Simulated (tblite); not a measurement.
C6H12BNSi: geometry relaxation (part 1 of 3)

- system: C6H12BNSi, SMILES BN(CC#CC=C)[SiH2]C
- method: GFN2-xTB geometry optimisation, gas phase (tblite 0.8.0)

It belongs to a series of runs on one base structure; here: constitutional isomer.

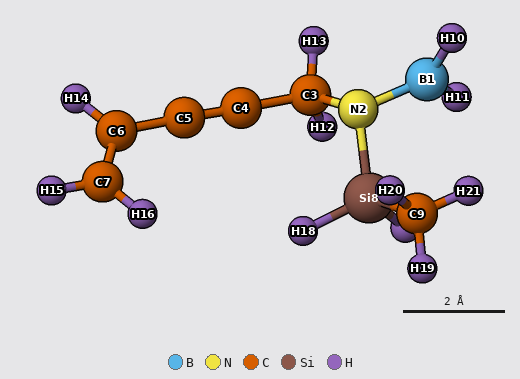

Figure 1. The starting structure (ball-and-stick view, seen at a tilt; atoms are numbered from 1 in the order of the input).

Input file:
```
{"job": {"kind": "relax", "xc": "GFN2-xTB", "basis": "xTB"}, "charge": 0, "multiplicity": 1}
B     -2.022500    -0.697500     2.180000
N     -0.865300    -0.296600     1.266700
C      0.090600    -1.431400     1.166000
C      1.352500    -0.965500     0.576800
C      2.391700    -0.596600     0.113900
C      3.624100    -0.140300    -0.471200
C      3.634600     0.783000    -1.430900
Si    -1.550600     0.135600    -0.330700
C     -2.506600     1.728800    -0.209600
H     -2.247100    -0.079900     3.170300
H     -2.714100    -1.628500     1.916900
H     -0.338500    -2.256700     0.543000
H      0.315800    -1.840600     2.178500
H      4.567500    -0.555000    -0.115300
H      4.568500     1.122500    -1.849500
H      2.706800     1.208500    -1.785100
H     -2.443700    -0.939000    -0.806000
H     -0.473000     0.307800    -1.310900
H     -2.903400     2.009300    -1.205800
H     -1.834200     2.535900     0.162700
H     -3.361800     1.613300     0.499000
```

The first line tells a small driver script what to run in tblite; the rest is the geometry in Å.

Launch command:
```bash
OMP_NUM_THREADS=1 python <driver script> task.json out
```

The program's output:
```
step      E/eV     max force
  0    -673.68731    1.947
  1    -673.76140    3.628
  2    -673.86754    0.989
  3    -673.90025    0.378
  4    -673.93024    0.366
  5    -673.94747    0.474
  6    -673.98413    0.565
  7    -674.02182    0.483
  8    -674.05690    0.424
  9    -674.08220    0.475
 10    -674.10791    0.518
 11    -674.13656    0.495
 12    -674.18396    0.603
 13    -674.25229    0.816
 14    -674.33008    0.837
 15    -674.40664    0.571
 16    -674.45671    0.886
 17    -674.48274    1.298
 18    -674.55549    0.630
 19    -674.64289    0.769
 20    -674.70495    0.689
 21    -674.74926    0.596
 22    -674.79153    0.325
 23    -674.80460    0.679
 24    -674.83629    0.309
 25    -674.86006    0.297
 26    -674.89663    0.309
 27    -674.90950    0.261
 28    -674.92339    0.231
 29    -674.93370    0.171
 30    -674.93974    0.140
 31    -674.94343    0.128
 32    -674.94611    0.102
 33    -674.94834    0.109
 34    -674.95064    0.112
 35    -674.95275    0.107
 36    -674.95436    0.076
 37    -674.95532    0.066
 38    -674.95615    0.062
 39    -674.95700    0.056
 40    -674.95769    0.051
 41    -674.95825    0.053
 42    -674.95887    0.053
 43    -674.95973    0.063
 44    -674.96084    0.063
 45    -674.96204    0.064
 46    -674.96313    0.058
 47    -674.96405    0.065
 48    -674.96488    0.062
 49    -674.96578    0.070
 50    -674.96683    0.072
 51    -674.96809    0.071
 52    -674.96956    0.094
 53    -674.97120    0.112
 54    -674.97314    0.118
 55    -674.97580    0.107
 56    -674.97933    0.113
 57    -674.98290    0.140
 58    -674.98568    0.113
 59    -674.98777    0.081
 60    -674.98951    0.082
 61    -674.99148    0.106
 62    -674.99353    0.132
 63    -674.99570    0.134
 64    -674.99830    0.122
 65    -675.00137    0.097
 66    -675.00349    0.105
 67    -675.00531    0.092
 68    -675.00632    0.084
 69    -675.00714    0.083
 70    -675.00810    0.078
 71    -675.00925    0.066
 72    -675.01009    0.070
 73    -675.01118    0.107
 74    -675.01248    0.127
 75    -675.01397    0.113
 76    -675.01525    0.080
 77    -675.01622    0.065
 78    -675.01709    0.064
 79    -675.01810    0.074
 80    -675.01901    0.067
 81    -675.01957    0.041
 82    -675.01989    0.052
 83    -675.02014    0.042
 84    -675.02042    0.041
 85    -675.02066    0.024
 86    -675.02076    0.022
 87    -675.02085    0.024
 88    -675.02099    0.026
 89    -675.02118    0.032
 90    -675.02138    0.030
 91    -675.02156    0.032
 92    -675.02173    0.029
 93    -675.02193    0.026
 94    -675.02211    0.025
 95    -675.02226    0.027
 96    -675.02237    0.030
 97    -675.02252    0.032
 98    -675.02275    0.033
 99    -675.02306    0.040
100    -675.02337    0.038
101    -675.02366    0.038
102    -675.02396    0.040
103    -675.02438    0.055
104    -675.02489    0.110
105    -675.02518    0.206
106    -675.02568    0.042
107    -675.02601    0.063
108    -675.02636    0.076
109    -675.02683    0.074
110    -675.02742    0.050
111    -675.02787    0.048
112    -675.02814    0.037
113    -675.02838    0.035
114    -675.02869    0.038
115    -675.02912    0.071
116    -675.02961    0.057
117    -675.03009    0.047
118    -675.03032    0.041
119    -675.03056    0.039
120    -675.03091    0.041
121    -675.03130    0.055
122    -675.03165    0.048
123    -675.03189    0.040
124    -675.03216    0.036
125    -675.03244    0.038
126    -675.03266    0.029
127    -675.03283    0.020
128    -675.03292    0.020
129    -675.03298    0.019
130    -675.03307    0.023
131    -675.03319    0.024
132    -675.03332    0.020
133    -675.03342    0.022
134    -675.03352    0.021
135    -675.03364    0.021
136    -675.03379    0.022
137    -675.03391    0.022
138    -675.03399    0.020
139    -675.03406    0.023
140    -675.03415    0.021
141    -675.03424    0.019
142    -675.03432    0.017
143    -675.03437    0.018
144    -675.03441    0.017
145    -675.03446    0.014
146    -675.03450    0.012
147    -675.03453    0.012
148    -675.03456    0.012
149    -675.03459    0.013
150    -675.03462    0.012
151    -675.03467    0.014
152    -675.03472    0.016
153    -675.03475    0.016
154    -675.03479    0.014
155    -675.03484    0.016
156    -675.03491    0.021
157    -675.03500    0.024
158    -675.03511    0.024
159    -675.03521    0.023
160    -675.03533    0.023
161    -675.03547    0.024
162    -675.03562    0.027
163    -675.03574    0.025
164    -675.03585    0.021
165    -675.03596    0.022
166    -675.03610    0.024
167    -675.03625    0.025
168    -675.03640    0.027
169    -675.03652    0.030
170    -675.03664    0.035
171    -675.03675    0.025
172    -675.03682    0.016
173    -675.03686    0.013
174    -675.03687    0.010
175    -675.03689    0.007
```

Trajectory as extended XYZ (Å, eV, eV/Å), 23 of the 176 frames kept, from step=0 to step=175:
```
21
Properties=species:S:1:pos:R:3:forces:R:3 step=0 energy=-673.68731
B    -2.0225   -0.6975    2.1800    0.9160   0.5800  -0.4700
N    -0.8653   -0.2966    1.2667   -1.6440  -1.0390   0.0920
C     0.0906   -1.4314    1.1660    0.1700   0.1360  -0.2010
C     1.3525   -0.9655    0.5768   -1.2130  -0.6040   0.5320
C     2.3917   -0.5966    0.1139    1.6040   0.4540  -0.6040
C     3.6241   -0.1403   -0.4712   -0.5700  -0.0330   0.1280
C     3.6346    0.7830   -1.4309   -0.0750  -0.1800   0.2500
Si   -1.5506    0.1356   -0.3307    0.6910  -0.4580   0.5570
C    -2.5066    1.7288   -0.2096   -0.5390   0.8460   0.4090
H    -2.2471   -0.0799    3.1703    0.1160  -0.0470  -0.4830
H    -2.7141   -1.6285    1.9169    0.4370   0.0930   0.1340
H    -0.3385   -2.2567    0.5430    0.3800   0.3160   0.3470
H     0.3158   -1.8406    2.1785   -0.2010   0.2910  -0.4970
H     4.5675   -0.5550   -0.1153   -0.4100  -0.0720   0.0900
H     4.5685    1.1225   -1.8495   -0.1560   0.0620  -0.0780
H     2.7068    1.2085   -1.7851    0.2030   0.0360  -0.0740
H    -2.4437   -0.9390   -0.8060   -0.0030  -0.0190  -0.1370
H    -0.4730    0.3078   -1.3109    0.1100  -0.1170   0.1610
H    -2.9034    2.0093   -1.2058    0.2600  -0.0720   0.7830
H    -1.8342    2.5359    0.1627   -0.7460  -0.4960  -0.3240
H    -3.3618    1.6133    0.4990    0.6700   0.3240  -0.6140
21
Properties=species:S:1:pos:R:3:forces:R:3 step=8 energy=-674.05690
B    -1.9851   -0.6995    2.1561   -0.0280   0.0040   0.0550
N    -0.9579   -0.4162    1.1862    0.0650   0.0730   0.1770
C     0.0817   -1.4408    1.1243   -0.0810  -0.1350   0.1070
C     1.3157   -0.9469    0.5653    0.0200  -0.0270  -0.0100
C     2.3824   -0.6038    0.1291   -0.2000   0.1580  -0.1270
C     3.5724   -0.1429   -0.4577    0.1420   0.0180   0.0050
C     3.6104    0.7803   -1.4128    0.0620   0.0330  -0.1040
Si   -1.5458    0.1207   -0.3433   -0.0800   0.4030   0.1030
C    -2.5060    1.7395   -0.1576   -0.1000   0.1830  -0.1580
H    -2.2017    0.0476    3.0398   -0.1410   0.0250  -0.2770
H    -2.5773   -1.7127    2.0279    0.1380  -0.1010   0.3770
H    -0.2248   -2.3186    0.5395   -0.0990  -0.1090   0.0130
H     0.2786   -1.7561    2.1507    0.0680  -0.1820   0.1020
H     4.4611   -0.6128   -0.0524    0.1290   0.1270  -0.1340
H     4.5312    1.1230   -1.8524    0.1180  -0.0790   0.0830
H     2.7232    1.2382   -1.8198   -0.0880  -0.0920   0.1450
H    -2.4278   -0.9127   -0.8926   -0.2120  -0.1000  -0.2960
H    -0.3808    0.2508   -1.2033    0.1650   0.0640  -0.1060
H    -2.8798    2.0078   -1.1373   -0.0970   0.0190  -0.1720
H    -1.9128    2.5846    0.1699    0.2270  -0.0890   0.1140
H    -3.3659    1.6874    0.4991   -0.0080  -0.1950   0.1040
21
Properties=species:S:1:pos:R:3:forces:R:3 step=16 energy=-674.45671
B    -1.9714   -0.7463    2.1893    0.0210   0.1520   0.1500
N    -1.0822   -0.6201    1.1006    0.0410   0.1580   0.2260
C     0.0614   -1.5293    1.1040   -0.2320  -0.3070  -0.0020
C     1.2810   -0.9982    0.5474   -0.2530   0.0550   0.0210
C     2.2657   -0.5079    0.0626    0.3070  -0.2790   0.1900
C     3.5112   -0.1150   -0.4529    0.2280   0.0110  -0.0810
C     3.6230    0.7836   -1.4178   -0.0930   0.1010  -0.0030
Si   -1.5398    0.1598   -0.3897   -0.0630   0.1860   0.0300
C    -2.5131    1.7754   -0.1687   -0.0490   0.1200   0.0270
H    -2.4177    0.2972    2.5725   -0.3260  -0.8140  -0.1070
H    -2.1266   -1.8536    2.6539    0.1200   0.8710   0.1100
H    -0.1950   -2.4530    0.5909   -0.0330  -0.3330  -0.4390
H     0.2684   -1.8258    2.1325    0.0480   0.1120   0.2410
H     4.3985   -0.5851   -0.0634    0.0270  -0.2330   0.2760
H     4.5766    1.0760   -1.8194   -0.1070   0.0770  -0.0730
H     2.7151    1.2246   -1.7743    0.0000   0.3520  -0.3890
H    -2.4172   -0.7048   -1.1926   -0.0690  -0.2040  -0.0300
H    -0.2551    0.2719   -1.0561    0.1310   0.2380  -0.2650
H    -2.9466    2.1217   -1.1076    0.2160  -0.1480   0.0470
H    -1.9051    2.5792    0.2261    0.1850   0.0670  -0.0260
H    -3.3400    1.6668    0.5213   -0.1000  -0.1820   0.0980
21
Properties=species:S:1:pos:R:3:forces:R:3 step=24 energy=-674.83629
B    -1.9588   -0.6996    2.2345    0.0530  -0.0410  -0.2150
N    -1.1067   -0.6686    1.1157   -0.0830   0.2190  -0.0760
C     0.0379   -1.5941    1.0815   -0.2080   0.0620   0.0440
C     1.2602   -1.0475    0.5196   -0.1490   0.0190   0.0190
C     2.3069   -0.6089    0.1142   -0.0820   0.2050  -0.2160
C     3.5059   -0.1188   -0.4503    0.0710   0.0160  -0.0780
C     3.6041    0.7991   -1.4096   -0.0130  -0.0140  -0.0470
Si   -1.5040    0.1614   -0.3985   -0.0190   0.1220   0.0380
C    -2.4813    1.7643   -0.1506    0.0290   0.0280   0.0320
H    -2.7921    0.1168    2.3768    0.0740  -0.1090  -0.1550
H    -1.8763   -1.5785    3.0157    0.1840   0.1570   0.0320
H    -0.2548   -2.4923    0.5239    0.1130  -0.0360  -0.1340
H     0.2587   -1.8980    2.1079   -0.0260  -0.0590   0.0690
H     4.4002   -0.5785   -0.0453    0.0490   0.0000  -0.0170
H     4.5523    1.0960   -1.8302    0.0680  -0.0950   0.2010
H     2.7636    1.3041   -1.8551   -0.2060  -0.1370   0.1420
H    -2.3891   -0.6669   -1.2317    0.0500  -0.2880   0.0210
H    -0.2694    0.4404   -1.1400    0.0270  -0.0590   0.1080
H    -2.9031    2.1335   -1.0815    0.0820  -0.1640  -0.0500
H    -1.8526    2.5575    0.2354   -0.0370   0.0410   0.1910
H    -3.3106    1.5954    0.5262    0.0240   0.1330   0.0930
21
Properties=species:S:1:pos:R:3:forces:R:3 step=32 energy=-674.94611
B    -1.9515   -0.6775    2.2150    0.0570  -0.0350   0.0110
N    -1.1270   -0.6851    1.0893   -0.0240   0.0870  -0.0020
C     0.0160   -1.5972    1.0562   -0.0600   0.0410   0.0050
C     1.2342   -1.0299    0.5121   -0.0140  -0.0410   0.0240
C     2.2677   -0.5975    0.0696   -0.0110  -0.0170   0.0100
C     3.4887   -0.1316   -0.4599    0.0010   0.0160   0.0450
C     3.5894    0.7950   -1.4056    0.0150  -0.0180   0.0020
Si   -1.5031    0.1614   -0.4051   -0.0380   0.0430  -0.0460
C    -2.4618    1.7657   -0.1132   -0.0270   0.0130  -0.0250
H    -2.9078   -0.0057    2.2370    0.0220   0.0210  -0.0140
H    -1.6927   -1.3690    3.1278    0.0210   0.0170   0.0390
H    -0.2498   -2.4814    0.4569    0.0460   0.0300  -0.0110
H     0.2164   -1.9284    2.0803    0.0270  -0.0570  -0.0230
H     4.3803   -0.5835   -0.0408   -0.0300  -0.0490   0.0190
H     4.5567    1.0922   -1.7731   -0.0440   0.0810  -0.0440
H     2.7228    1.2708   -1.8345    0.0350  -0.0160  -0.0030
H    -2.3229   -0.7545   -1.2172    0.0060  -0.0520  -0.0410
H    -0.2613    0.4766   -1.1175    0.0190  -0.0470   0.0440
H    -2.8508    2.1058   -1.0676   -0.0310   0.0610   0.0080
H    -1.8499    2.5651    0.2935    0.0520  -0.0630   0.0110
H    -3.3026    1.6256    0.5557   -0.0220  -0.0150  -0.0080
21
Properties=species:S:1:pos:R:3:forces:R:3 step=40 energy=-674.95769
B    -1.9394   -0.6636    2.2197    0.0200   0.0000   0.0370
N    -1.1273   -0.6737    1.0865   -0.0370  -0.0100   0.0080
C     0.0102   -1.5920    1.0491   -0.0170   0.0010  -0.0210
C     1.2349   -1.0296    0.5182    0.0000  -0.0010   0.0080
C     2.2639   -0.5961    0.0673    0.0250  -0.0140   0.0010
C     3.4903   -0.1342   -0.4544   -0.0040   0.0160   0.0080
C     3.5889    0.7938   -1.4001   -0.0010  -0.0030   0.0010
Si   -1.5172    0.1543   -0.4179    0.0050  -0.0060  -0.0120
C    -2.4693    1.7624   -0.1216   -0.0040  -0.0020   0.0200
H    -2.9148   -0.0201    2.2271    0.0080   0.0490   0.0110
H    -1.6554   -1.3178    3.1534    0.0160   0.0080  -0.0030
H    -0.2530   -2.4627    0.4307   -0.0010  -0.0010  -0.0310
H     0.2073   -1.9535    2.0641   -0.0160   0.0120  -0.0130
H     4.3703   -0.6025   -0.0266   -0.0020   0.0430  -0.0280
H     4.5444    1.1201   -1.7753   -0.0110  -0.0190   0.0180
H     2.7166    1.2579   -1.8313    0.0080  -0.0130   0.0300
H    -2.3055   -0.7849   -1.2340   -0.0210  -0.0210  -0.0260
H    -0.2554    0.4610   -1.0951    0.0170  -0.0090  -0.0160
H    -2.8606    2.1455   -1.0588    0.0310  -0.0100  -0.0060
H    -1.8303    2.5283    0.3070    0.0120   0.0040   0.0070
H    -3.3076    1.6243    0.5506   -0.0300  -0.0250   0.0080
```

Cost: the GFN2-xTB geometry optimisation behind this (21 atoms in its input) took 2.7 s of wall time on one thread of Arm Neoverse N1, with a peak memory of 0.18 GiB. The host was shared with other jobs, which can slow a run.
